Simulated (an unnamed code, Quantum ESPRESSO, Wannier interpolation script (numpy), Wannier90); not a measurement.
## 2H MnSe2 monolayer: anisotropy of the anomalous Hall effect

The moments of 2H MnSe2 monolayer are set along different axes. Does the Hall vector follow them, and does its size change?

Main program and level: unnamed code; PBE, plane waves, spinors with spin–orbit coupling; Wannier interpolation.

## Step 1: The structure

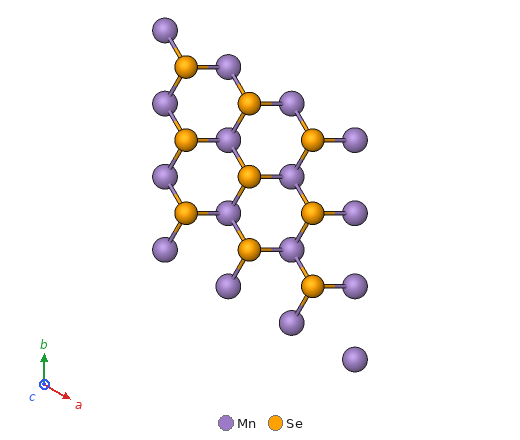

The starting structure, seen from above (manganese light purple, selenium orange). 3×3×1 cells are drawn. Bonds to atoms that aren't drawn are left out. Some periodic images of atoms are drawn too.

The cell holds 3 atoms: 1 Mn and 2 Se. Cell: a = 3.300 Å, b = 3.300 Å, c = 16.350 Å, α = 90.0°, β = 90.0°, γ = 120.0°. own sheet built from covalent radii, 13 A of vacuum; start for a relaxation. Vacuum lies along c.

 

## Step 2: Coarse relaxation

The built sheet is only a guess, so atoms and in-plane cell are relaxed first, cheaply: no spin–orbit coupling and a coarse mesh. The height of the cell is held.

The input, input.yaml:

```yaml
crystal:
  lattice:
    - [3.29966, 0.0, 0.0]
    - [-1.64983, 2.857589, 0.0]
    - [0.0, 0.0, 16.35]
  atoms:
    - { symbol: Mn, position: [0.0, 0.0, 0.5], spin: 4.0 }
    - { symbol: Se, position: [0.33333333, 0.66666667, 0.60258482] }
    - { symbol: Se, position: [0.33333333, 0.66666667, 0.39741518] }
magnetization:
  spin_polarized: true
kpoints:
  mp_grid: { grid: [6, 6, 1] }
scf:
  occupations: { method: fermi_dirac, width: 0.05 }
  max_iter: 100
  lower_state_search: "off"
hamiltonian:
  xc: pbe
  pseudopotentials: { kind: paw, paw: { folder: soft_1 } }
relax:
  adjacent_minimum: "off"
  f_tol: 0.05
  max_steps: 40
  cell: { fix: [c, alpha, beta] }
```

The run is started by

```console
$ dft run input.yaml --threads 4 --pin off --max-ram 10240MiB --backend cpu --events-out ev --progress --plain --runs-dir out
```

Numbers of over 12 decimals in the logs are rounded to 6 here.

The program printed:

```text
Engine: dft, aarch64-unknown-linux-gnu
Pseudopotentials: kind: paw
Pseudopotential: Mn, paw, valence charge 15, recommended cutoff 420 eV (normal), soft_1/Mn.paw
Pseudopotential: Se, paw, valence charge 16, recommended cutoff 420 eV (normal), soft_1/Se.paw
Functional definition: PBE
  parameter kappa = 0.804
  parameter beta = 0.066725
[...]
cell:  # Å, volume = 160.1196 Å³
    - [3.362777, 0, 0]
    - [-1.681388, 2.912250, 0]
    - [0, 0, 16.35]
  atoms:
    - { symbol: Mn, position: [3.7007434429898756e-17, 3.289549685743081e-17, 0.5] }
    - { symbol: Se, position: [0.333333, 0.666667, 0.592449] }
    - { symbol: Se, position: [0.333333, 0.666667, 0.407551] }
[key lines of the parts left out:]
SCF converged after 12 iterations
Magnetization: 2.2378 μB (24.6189 up, 22.3811 down)
Free energy (F): -14838.034124 eV
Fermi energy:    0.752427 eV
P = ⅓ Tr σ = 0.0182 GPa (0.182 kbar)
```

Elapsed: 7.3 s, on 4 threads of Arm Neoverse V2, shared host; peak memory 0.45 GiB; 27 s of CPU time.

Step by step:

```
step  energy less that of the first step (eV)  largest force component (eV/Å)  pressure (GPa)  volume (Å³)
   1                                   0.0000                          1.0855           -1.32       154.17
   2                                  -0.1893                          0.1977           -0.01       164.46
   3                                  -0.1982                          0.1104           -0.28       161.37
   4                                  -0.2000                          0.0518           -0.09       160.18
   5                                  -0.2003                          0.0047            0.01       160.12
  6*                                  -0.2016                          0.0038            0.02       160.12
```

Relaxation steps marked * repeat the geometry before them on a plane-wave basis chosen anew for their cell, so energy and pressure can jump there.

Forces are held to the 12 operations that the run works with; a distortion that breaks them can't arise in this run.

```
cell as run  before  after  change
      a (Å)   3.300  3.363  +1.9 %
      b (Å)   3.300  3.363  +1.9 %
```

The atoms that moved most (Å, along periodic axes as changes of fractional coordinates times the final cell, across vacuum about the mean position):

```
atom     dx     dy      dz  length
 Se2  0.000  0.000  -0.166   0.166
 Se3  0.000  0.000   0.166   0.166
```

Final coordinates:

```xyz
3
Lattice="3.3628 0.0000 0.0000 -1.6814 2.9122 0.0000 0.0000 0.0000 16.3500" Properties=species:S:1:pos:R:3
Mn    0.0000    0.0000    8.1750
Se    0.0000    1.9415    9.6865
Se    0.0000    1.9415    6.6635
```

## Step 3: Relaxation

A finer mesh and a tighter force limit carry the relaxation on; a new start also renews the basis for the changed cell.

input.yaml, the sections that differ from step 2:

```yaml
crystal:
  lattice:
    - [3.362776555, 0.0, 0.0]
    - [-1.6813882775, 2.9122499239, 0.0]
    - [0.0, 0.0, 16.35]
  atoms:
    - { symbol: Mn, position: [0.0, 0.0, 0.5], spin: 4.0 }
    - { symbol: Se, position: [0.3333333333, 0.6666666667, 0.5924490853] }
    - { symbol: Se, position: [0.3333333333, 0.6666666667, 0.4075509147] }
kpoints:
  mp_grid: { grid: [8, 8, 1] }
relax:
  adjacent_minimum: "off"
  f_tol: 0.01
  max_steps: 60
  cell: { fix: [c, alpha, beta] }
# magnetization, scf, hamiltonian: as in step 2
```

The program printed:

```text
[...]
Crystal: 3 atoms, lattice volume = 160.120 Å³
Basis set: ecut = 420 eV, 3163 PW (Γ), exchange–correlation on 48×48×240 points (8 copies of the dense FFT grid, shifted against one another)
Bands: 31, of which v1, the nominal top of the filled ones, is band 24 counted from 1 (23 counted from 0)
Symmetry: 12 space group operations
[...]
P = ⅓ Tr σ = -0.0138 GPa (-0.138 kbar)
--- Relaxed structure (3 steps of the walk, 3 accepted, 1 SCFs on fresh bases) ---
[...]
cell:  # Å, volume = 159.1689 Å³
    - [3.352779, 0, 0]
    - [-1.676389, 2.903592, 0]
    - [0, 0, 16.35]
  atoms:
    - { symbol: Mn, position: [0, -2.878355989888598e-17, 0.5] }
    - { symbol: Se, position: [0.333333, 0.666667, 0.592834] }
    - { symbol: Se, position: [0.333333, 0.666667, 0.407166] }
[key lines of the parts left out:]
SCF converged after 7 iterations
Magnetization: 2.1824 μB (24.5912 up, 22.4088 down)
Free energy (F): -14838.048506 eV
Fermi energy:    0.785905 eV
```

The job ended after 5.9 s (4 threads; peak memory 0.46 GiB; 22 s of CPU time).

Relaxation path:

```
step  energy less that of the first step (eV)  largest force component (eV/Å)  pressure (GPa)  volume (Å³)
   1                                   0.0000                          0.0274           -0.06       160.12
   2                                  -0.0007                          0.0282           -0.04       159.02
   3                                  -0.0007                          0.0046           -0.01       159.17
  4*                                  -0.0006                          0.0046           -0.01       159.17
```

Relaxation steps marked * repeat the geometry before them on a plane-wave basis chosen anew for their cell, so energy and pressure can jump there.

Forces are held to the 12 operations that the run works with; a distortion that breaks them can't arise in this run.

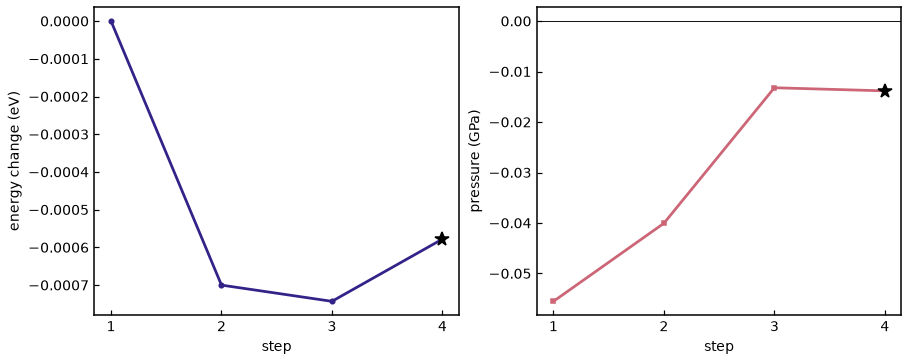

Energy and pressure along the relaxation. Stars mark steps on a basis chosen anew.

```
cell as run  before  after  change
      a (Å)   3.363  3.353  -0.3 %
      b (Å)   3.363  3.353  -0.3 %
```

The relaxed structure:

```cif
data_structure
_symmetry_space_group_name_H-M 'P 1'
_symmetry_Int_Tables_number 1
_cell_length_a 3.3528
_cell_length_b 3.3528
_cell_length_c 16.3500
_cell_angle_alpha 90.000
_cell_angle_beta 90.000
_cell_angle_gamma 120.000
_cell_volume 159.17
loop_
_atom_site_label
_atom_site_type_symbol
_atom_site_fract_x
_atom_site_fract_y
_atom_site_fract_z
_atom_site_occupancy
Mn1 Mn 0.00000 0.00000 0.50000 1
Se2 Se 0.33333 0.66667 0.59283 1
Se3 Se 0.33333 0.66667 0.40717 1
```

The relaxations use PAW potentials, the runs below norm-conserving ones.

## Step 4: Self-consistent run, the unnamed code

Anomalous and spin Hall currents need spin–orbit coupling here, so the states are spinors from the start. The run fixes the density and the energy scale for the windows of the Wannier step. With the coupling on, the direction of the moments lowers the symmetry and decides which components may be finite. A path through the zone is solved too, as a test for the model.

Starting order: parallel moments, majority spin along (0.00, 0.00, 1.00).

The input, input.yaml:

```yaml
crystal:
  lattice:
    - [3.3527789366, 0.0, 0.0]
    - [-1.6763894683, 2.9035917324, 0.0]
    - [0.0, 0.0, 16.35]
  atoms:
    - { symbol: Mn, position: [0.0, 0.0, 0.5], spin: 4.0, spin_axis: [0.0, 0.0, 1.0] }
    - { symbol: Se, position: [0.3333333333, 0.6666666667, 0.5928336473] }
    - { symbol: Se, position: [0.3333333333, 0.6666666667, 0.4071663527] }
kpoints:
  mp_grid: { grid: [7, 7, 1] }
  band_path:
    path:
      - [0.0, 0.0, 0.0]
      - [0.5, 0.0, 0.0]
      - [0.3333333333, 0.3333333333, 0.0]
      - [0.0, 0.0, 0.0]
    npoints: 15
scf:
  occupations: { method: fermi_dirac, width: 0.05 }
  n_extra_bands: 11
  max_iter: 120
  lower_state_search: "off"
hamiltonian:
  xc: pbe
  pseudopotentials: { kind: nc_fr }
magnetization:
  noncollinear: true
  spin_orbit: true
basis:
  ecutwfc: 1040.0
output:
  write_bands: true
  eigenvalues: true
checkpoint:
  write: ck
```

The program printed:

```text
Warning: basis.ecutwfc = 1040 eV is below the records' recommended 1306.14654 eV, and the density's cutoff is lower with it unless basis.ecutrho_ratio is high enough to keep the records' density cutoff: compare with a run at a higher cutoff
[...]
Crystal: 3 atoms, lattice volume = 159.169 Å³
Basis set: ecut = 1040 eV, 12139 PW (Γ)
[...]
k-point 0: bands = [... 43 lower, -0.1379, 0.0062, 1.6373, 2.4893, 2.6109, 2.7456, 2.9356, 3.0082, ... 7 higher]
  k-point 1: bands = [... 43 lower, -0.1733, -0.1655, 1.4562, 1.5084, 1.7546, 2.1414, 2.5540, 2.7967, ... 7 higher]
  k-point 2: bands = [... 43 lower, -0.4325, -0.3971, 0.3881, 1.0874, 1.1772, 1.6272, 2.6973, 2.6975, ... 7 higher]
  k-point 11: bands = [... 43 lower, -1.0856, -0.5941, -0.4259, 0.5740, 1.4441, 1.4894, 2.2918, 2.6654, ... 7 higher]
[key lines of the parts left out:]
SCF converged after 17 iterations
Magnetization: |M| = 2.2235 μB,  M = (-0.0000, -0.0000, +2.2235) μB
Free energy (F): -9561.159658 eV
Fermi energy:    1.154049 eV
```

Elapsed: 83 s, on 4 threads; peak memory 2.5 GiB.

Read from the output:

* Fermi energy: 1.154 eV
* magnetization: 2.223 μB

The run ends ferromagnetic, in the typed pattern.

The cutoff lies under the one recommended for these potentials, to save time; total energies need not be converged at it.

## Step 5: Topological invariants

The run restarts from the converged density, follows the filled states over planes of the zone, and reads parities where the symmetry of the state allows it.

input.yaml, the sections that differ from step 4:

```yaml
kpoints:
  mp_grid: { grid: [7, 7, 1] }
checkpoint:
  read: ck
output:
  topological_invariants: true
# crystal, scf, hamiltonian, magnetization, basis: as in step 4
```

The program printed:

```text
[...]
Crystal: 3 atoms, lattice volume = 159.169 Å³
Basis set: ecut = 1040 eV, 12139 PW (Γ)
Bands: 58, of which v1, the nominal top of the filled ones, is band 47 counted from 1 (46 counted from 0)
Symmetry: 6 space group operations + 6 with time reversal
[...]
k-points: 12 of 49 (time reversal used)
[...]
smallest direct gap kept (no minimum is searched for): 1.00e-4 eV, known to 4.9e-3 eV, at k = (0.3080, 0.6920, 0.0000) in reciprocal vectors
  plane       C
  k3 = 0      –   in a cell that reaches it, or an image of one, bands 47 and 48 are not found separated: smallest gap kept 1.00e-4 eV, known to 4.9e-3 eV, at k = (0.3080, 0.6920, 0.0000) in reciprocal vectors
[key lines of the parts left out:]
Converged-ψ floor refinement (derivative, response, wavefunction or occupation consumer): ⟨swp⟩=8.7  Hψ=2784  notcnv=0
SCF converged after 4 iterations
Magnetization: |M| = 2.2235 μB,  M = (+0.0000, -0.0000, +2.2235) μB
Free energy (F): -9561.159658 eV
Fermi energy:    1.154172 eV
```

Wall time 88 s (4 threads); peak memory 2.3 GiB; 5.5 min of CPU time.

Planes of the zone:

```
normal   place                         result
    b3  centre  bands touch or are unresolved
```

The lowest 47 bands and the next ones touch, or come too close for this mesh to tell, so no index of the whole zone is read.

## Step 6: The Wannier set

Hall sums need up to millions of k-points, far too many to solve directly. Wannier functions carry the Hamiltonian from a coarse mesh to any point. States in the frozen window are kept exactly on the mesh, and the wide outer window gives the s and p orbitals states to project on.

Trial orbitals: Mn 4s, Mn 3d, Se 4s and Se 4p (28 spinor functions). The windows are counted from the Fermi energy of the run before: outer to 10.8 eV above it, frozen to 3.0 eV.

Changes to input.yaml since step 5:

```diff
@@ -26,3 +26,12 @@
   read: ck
+  post_process_only: true
 output:
-  topological_invariants: true
+  wannier:
+    kmesh: [5, 5, 1]
+    projections:
+      - { species: Mn, l: s, shell: 4 }
+      - { species: Mn, l: d, shell: 3 }
+      - { species: Se, l: s, shell: 4 }
+      - { species: Se, l: p, shell: 4 }
+    seedname: w
+    disentanglement: { window: [-13.89, 12.01], frozen_window: [-13.89, 4.15] }
```

The program printed:

```text
[...]
Crystal: 3 atoms, lattice volume = 159.169 Å³
Basis set: ecut = 1040 eV, 12139 PW (Γ)
Bands: 58, of which v1, the nominal top of the filled ones, is band 47 counted from 1 (46 counted from 0)
Symmetry: 6 space group operations + 6 with time reversal
[...]
k-points: 12 of 49 (time reversal used)
Projection manifold: j_resolved (fully-relativistic pseudo-atomic orbitals)
[...]
--- Band table (eV; the first three rows and the last of 12) ---
  k-point 0: bands = [... 43 lower, -0.1379, 0.0062, 1.6373, 2.4893, 2.6109, 2.7456, 2.9356, 3.0082, ... 7 higher]
  k-point 1: bands = [... 43 lower, -0.1733, -0.1655, 1.4562, 1.5084, 1.7546, 2.1414, 2.5540, 2.7967, ... 7 higher]
  k-point 2: bands = [... 43 lower, -0.4325, -0.3971, 0.3881, 1.0874, 1.1772, 1.6272, 2.6973, 2.6975, ... 7 higher]
  k-point 11: bands = [... 43 lower, -1.0856, -0.5941, -0.4259, 0.5740, 1.4441, 1.4894, 2.2918, 2.6654, ... 7 higher]
[key lines of the parts left out:]
Magnetization: |M| = 2.2235 μB,  M = (-0.0000, -0.0000, +2.2235) μB
Free energy (F): -9561.159658 eV
Fermi energy:    1.154049 eV
```

Elapsed: 65 s, on 4 threads; peak memory 1.9 GiB; 4.2 min of CPU time.

The run warns that some states missed the solver's threshold; the test on the path below shows whether that reached the model.

The run wrote the overlaps, projections and energies for the next step.

(Part 1 of 2 ends here.)

[Logs and program files are shortened in this print: banners, set-up blocks, solver, clock and traceback lines can be left out without a mark of their own.]

[Logs are printed without paths, hosts, clocks, repeated set-up lines and the standing remarks that a program may print on its own settings, such as how far it seeks lower states.]

[Hosts, paths, dates, database ids (printed as entryN), source tags and the programs' standing remarks are cut or masked in the printed files.]

[Where a cell is said to come from a database of computed structures, the database is the Materials Project.]

[Lattice constants of own cells that a recipe calls measured were typed without a cited source.]

[This study's Quantum ESPRESSO runs used version 7.5.]
